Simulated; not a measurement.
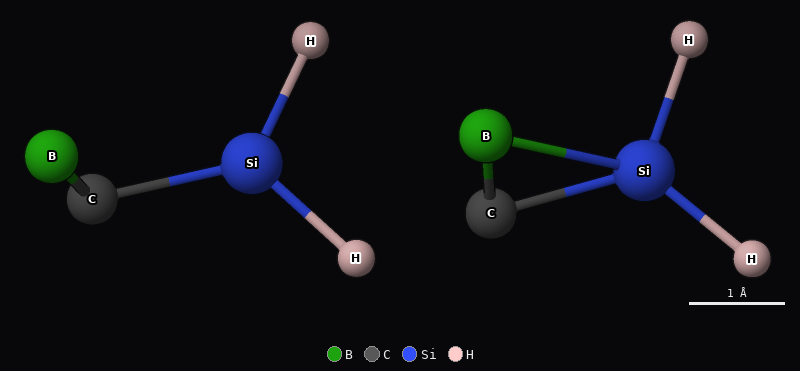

Two geometries of CH2BSi (multiplicity 2), drawn at one scale. One is the start of a relaxation, the other its converged end. The picture is a ball-and-stick view, seen at a tilt.

The calculation used an electronic-structure code, UKS PBE-D4/def2-SVP. (force threshold 0.03 eV/Å; at most 250 steps)

Which geometry has the lower energy?

The left one is the relaxed one. It is one of the separated reactants of a reaction. The B atom moves most after the best rigid fit: 0.50 Å. By element the largest moves are B 0.50 Å, H 0.31 Å, C 0.17 Å, Si 0.11 Å. Some distances before and after: B–Si 1.950 → 2.436 Å, B–C 1.205 → 1.385 Å, C–Si 1.676 → 1.722 Å, H–Si 1.482 → 1.508 Å. Among the angles between lasting bonds that change: B–C–Si 83.5° → 102.7°, H–Si–H 111.2° → 108.8°. Groups turn about C–Si by about 25°. Over 8 geometry steps the energy falls by 35.2 kcal/mol. Largest force component: 13 eV/Å at the start, 0.0051 eV/Å at the end. The run took 10 s on 2 threads of Arm Neoverse V2, on a shared host.
